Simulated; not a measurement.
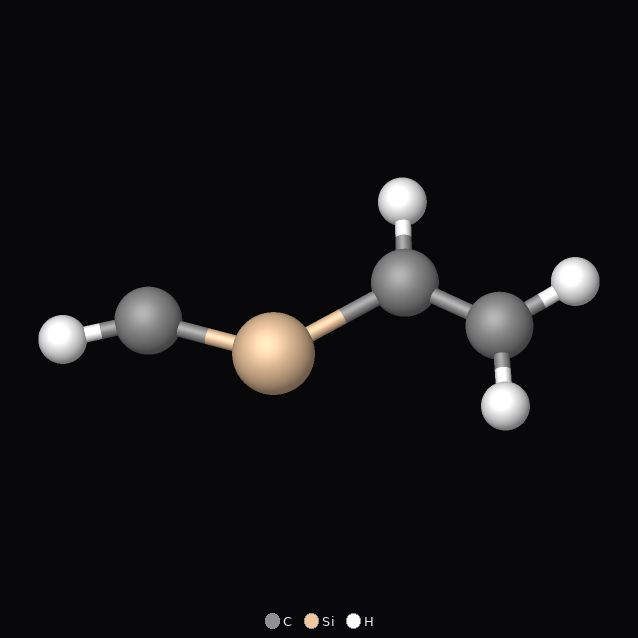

The computed structure is the end point of a PBE0-D4/def2-TZVP optimisation. No frequency run is at hand to confirm it as a minimum. Properties computed with RKS PBE0-D4/def2-TZVPP.

What does the calculation give?

The species is C₃H₄Si.
- HOMO energy (Kohn–Sham orbital): −6.38 eV
- LUMO energy (Kohn–Sham orbital): −2.63 eV
- HOMO–LUMO gap: 3.75 eV
- dispersion correction: −13.0 kJ/mol

Time and hardware: the PBE0-D4/def2-TZVPP run behind this (8 atoms in its input) needed 2.5 s of wall time on 2 threads of Arm Neoverse V2. The host was shared with other jobs. The program was a development build.
